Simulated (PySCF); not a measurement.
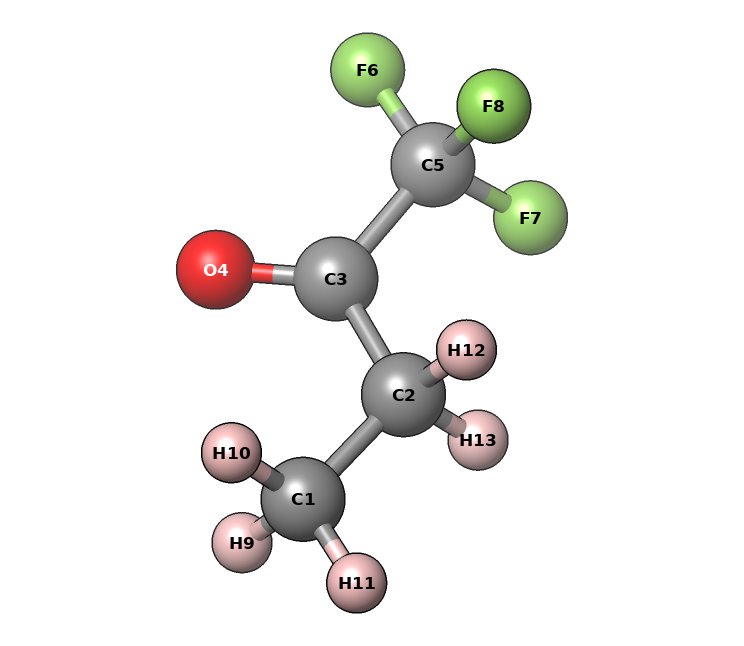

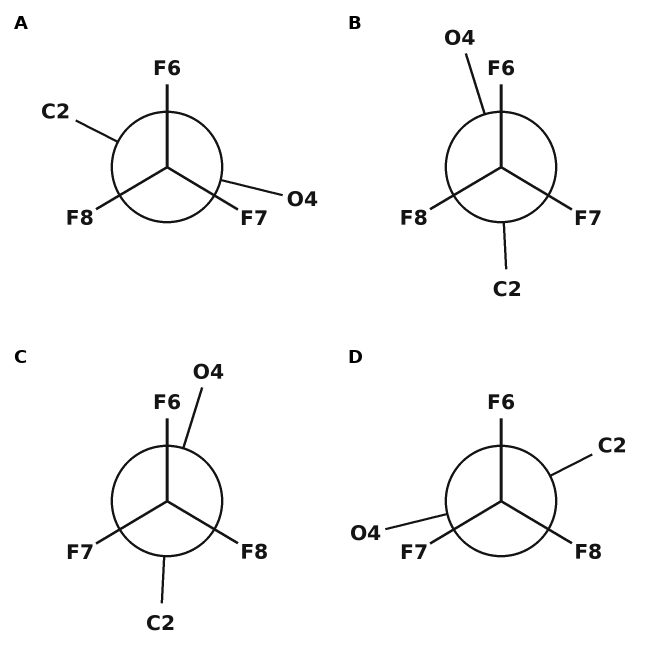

Atoms fade into the background with distance from the viewer. Bonds that would overlap in a projection are set slightly apart. Computed geometry: PBE0-D3(BJ)/def2-SVP optimisation. No frequency run is at hand to confirm it as a minimum.

Which Newman projection shows the view along C5–C3, with C5 in front?

Answer. B. The torsion angle F6–C5–C3–O4 is −3°, synperiplanar (eclipsed).

Run time: the PBE0-D3(BJ)/def2-SVP geometry optimisation behind this (13 atoms in its input) took 48 s (wall time) on one thread (processor not recorded).
